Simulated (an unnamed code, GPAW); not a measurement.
# The basis that the transmission of an Al chain with one Si atom in line needs, part 3 of 3

Aim: T(E), conductance and thermopower of an Al chain with one Si atom in line, and what cheaper settings cost in accuracy.

GPAW 26.7.0 and the unnamed code; unnamed-code plane waves; Landauer transmission by layers, zero bias (the session's first sound run).

So far, transmission at the Fermi level (one spin): step 2 (plane waves, PBE) 1.61; step 3 (GPAW, dzp, PBE, GPAW) 1.60; step 4 (single-zeta polarised basis, PBE, GPAW) 1.57; step 5 (GPAW, sz: basis = "sz(dzp)", PBE, GPAW) 1.64; step 6 (RPBE in the dzp basis: xc = "RPBE") 1.60.

## 8. Comparison (continued)

The transmission, zone mean, sum over the listed spins by energy, zero at the Fermi level:

| energy (eV) | pw-pbe | dzp | szp | sz | dzp-RPBE |
| --- | --- | --- | --- | --- | --- |
| -3.000 | 0.988 | 0.981 | 0.977 | 0.916 | 0.982 |
| -2.475 | 0.934 | 0.919 | 0.916 | 0.785 | 0.920 |
| -2.025 | 0.841 | 0.817 | 0.801 | 0.498 | 0.815 |
| -1.500 | 0.506 | 0.456 | 0.312 | 1.2e-10 | 0.443 |
| -0.975 | 0 | 6.1e-11 | 2.8e-11 | 3.3e-12 | 5.2e-11 |
| -0.525 | 0 | 8.0e-11 | 6.5e-11 | 1.4e-10 | 7.6e-11 |
| 0.000 | 1.61 | 1.60 | 1.57 | 1.64 | 1.60 |
| 0.525 | 1.45 | 1.47 | 1.44 | 1.52 | 1.46 |
| 0.975 | 2.29 | 2.23 | 2.50 | 2.58 | 1.55 |
| 1.500 | 2.66 | 2.68 | 2.69 | 2.72 | 2.67 |
| 2.025 | 2.76 | 2.79 | 2.79 | 2.82 | 2.78 |
| 2.475 | 2.82 | 2.84 | 2.85 | 2.89 | 2.84 |
| 3.000 | 2.87 | 2.88 | 2.88 | 2.92 | 2.87 |

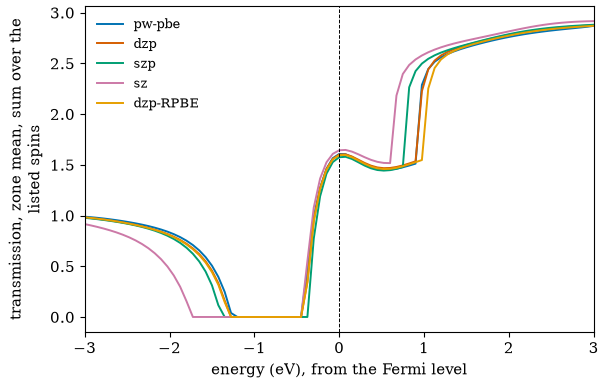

Transmission, zone mean, sum over the listed spins, plotted against energy.

## 9. K-points along the lead 4, smearing 0.01

The lead's own mesh along the current sets its density and potential; where the lead is aligned to the junction's end layer, a rigid shift drops out. Smearing helps the SCF of a metal converge, but it blurs occupations at band edges near the Fermi level.

This step: GPAW LCAO, PAW setups; Landauer transmission from Green's functions with principal layers (ASE), zero bias (GPAW 26.7.0).

run.py

```python
import json
import numpy as np
from ase import Atoms
from ase.transport.calculators import TransportCalculator
from gpaw import GPAW, FermiDirac
from gpaw.lcao.tools import get_lcao_hamiltonian
from scipy.linalg import eigh

# The junction with lead layers at both ends, along the third cell vector
device = Atoms(
    ['Al', 'Al', 'Al', 'Al', 'Al', 'Al', 'Si', 'Al', 'Al', 'Al', 'Al', 'Al', 'Al'],
    positions=[
        [4.50000, 4.50000, 1.20000],
        [4.50000, 4.50000, 3.60000],
        [4.50000, 4.50000, 6.00000],
        [4.50000, 4.50000, 8.40000],
        [4.50000, 4.50000, 10.80000],
        [4.50000, 4.50000, 13.20000],
        [4.50000, 4.50000, 15.47390],
        [4.50000, 4.50000, 17.74780],
        [4.50000, 4.50000, 20.14780],
        [4.50000, 4.50000, 22.54780],
        [4.50000, 4.50000, 24.94780],
        [4.50000, 4.50000, 27.34780],
        [4.50000, 4.50000, 29.74780]],
    cell=[[9.0, 0.0, 0.0], [0.0, 9.0, 0.0], [0.0, 0.0, 30.9478]],
    pbc=True)

# One principal layer of the lead: the first 4 atoms of the device
lead = Atoms(
    ['Al', 'Al', 'Al', 'Al'],
    positions=[
        [4.50000, 4.50000, 1.20000],
        [4.50000, 4.50000, 3.60000],
        [4.50000, 4.50000, 6.00000],
        [4.50000, 4.50000, 8.40000]],
    cell=[[9.0, 0.0, 0.0], [0.0, 9.0, 0.0], [0.0, 0.0, 9.6]],
    pbc=True)

settings = dict(mode='lcao', basis='dzp', xc='PBE', h=0.2,
                occupations=FermiDirac(0.01), maxiter=250,
                mixer=dict(beta=0.1, nmaxold=8, weight=100.0),
                convergence=dict(density=0.0001))
energies = np.arange(-3, 3 + 1e-9, 0.075)
eta = 0.0001
n1, n2 = 1, 1
# k and -k transmit alike, so half of the mesh across the current serves
mesh = [(i, j) for i in range(n1) for j in range(n2) if (i, j) <= (-i % n1, -j % n2)]
weights = np.array([1 if (i, j) == (-i % n1, -j % n2) else 2 for i, j in mesh]) / (n1 * n2)

# [... helper functions left out ...]
fermi_lead = ground_state(lead, (1, 1, 4), 'lead.txt')
fermi_device = ground_state(device, (1, 1, 3), 'device.txt')
# [... loop over the mesh left out, but for ...]
        # Shift the lead onto the potential of the device's first layer
        shift = ((H[:, 0, 0] - H0[:, 0, 0]) / S0[0, 0]).real.mean()
# [...]
kT = 8.617333e-5 * 300
bias = [0.1, 0.2, 0.5, 1.0, 1.5, 2.0]
# [... integrals and printing left out ...]
```

Run with:

```sh
$ OMP_NUM_THREADS=1 OPENBLAS_NUM_THREADS=2 python run.py
```

Log:

```text
basis functions: device 169, principal layer 52
Fermi level: lead -3.1508 eV, device -3.2325 eV; lead shifted by 0.0160 eV
largest coupling past the next layer 1.26e-15 eV, largest misfit of the first layer 0.026 eV
  E-E_F (eV)   T (one spin)  [channel counts left out]
    -3.000    9.8346e-01
    -2.925    9.7757e-01
    -2.850    9.7063e-01
    -2.775    9.6265e-01
    -2.700    9.5363e-01
    -2.625    9.4359e-01
    -2.550    9.3253e-01
    -2.475    9.2043e-01
    -2.400    9.0724e-01
    -2.325    8.9285e-01
    -2.250    8.7712e-01
    -2.175    8.5982e-01
    -2.100    8.4064e-01
    -2.025    8.1917e-01
    -1.950    7.9484e-01
    -1.875    7.6690e-01
[...]
2.475    2.8395e+00
     2.550    2.8463e+00
     2.625    2.8523e+00
     2.700    2.8578e+00
     2.775    2.8627e+00
     2.850    2.8671e+00
     2.925    2.8712e+00
     3.000    2.8751e+00
conductance at 300 K: 1.6046 G0 a cell; thermopower -1.699 uV/K
current from the zero-bias T(E) at 0.1 V: 12.399 uA
current from the zero-bias T(E) at 0.2 V: 24.592 uA
current from the zero-bias T(E) at 0.5 V: 57.132 uA
current from the zero-bias T(E) at 1.0 V: 89.255 uA
current from the zero-bias T(E) at 1.5 V: 117.45 uA
current from the zero-bias T(E) at 2.0 V: 148.59 uA
```

The run finished with changed settings (lead_nz = 4 and width = 0.01); it serves as a test.

The two runs compared:

| quantity | this run | sound run | difference |
| --- | --- | --- | --- |
| conductance (G₀) | 1.6046 | 1.5894 | 0.0152 |
| thermopower (μV/K) | -1.6994 | -1.5858 | -0.114 |
| largest coupling past the next principal layer (eV) | 1.256e-15 | 1.422e-15 | -1.7e-16 |
| largest misfit of the first principal layer (eV) | 0.026213 | 0.019869 | 0.00634 |
| shift that aligns the lead (eV) | 0.015994 | -0.0016447 | 0.0176 |
| transmission at the Fermi level (one spin) | 1.6198 | 1.6005 | 0.0193 |

The two runs differ clearly in the thermopower: -1.70 μV/K against -1.59 μV/K.

## 10. Summary of results

| Item | Value |
| --- | --- |
| conductance | 1.59 G₀ |
| transmission at the Fermi level, mean of the spins | 1.60 |
| thermopower | -1.59 μV/K |

What this shows: In the dzp basis the junction conducts 1.59 G₀ at 300 K, with T = 1.60 a spin at the Fermi level; the sz basis reaches that conductance within 10 %. Plane waves (PBE) give T = 1.61 there. At the Fermi level two eigenchannels carry the current (0.80 and 0.80). Measured against the first run (pw-pbe), the nearest curve is that of dzp (r.m.s. 0.027) and the farthest that of sz (0.29). Wall time: 1021 s (pw-pbe), on a shared host. The geometry was built from estimated bond lengths and not relaxed, so the numbers describe this model structure. An evenly spaced straight chain is an idealisation: free chains tend to dimerise, zigzag or, where a band edge lies near the Fermi level, turn magnetic. The currents use the zero-bias T(E) throughout, which holds only while the bias is small against the distance to the nearest feature. The energy step is wider than the thermal energy, so the conductance and thermopower rest on interpolation of T(E).

[Logs are printed without paths, hosts, clocks, repeated set-up lines and the standing remarks that a program may print on its own settings, such as how far it seeks lower states.]

[Hosts, paths, dates, database ids (printed as entryN), source tags and the programs' standing remarks are cut or masked in the printed files.]
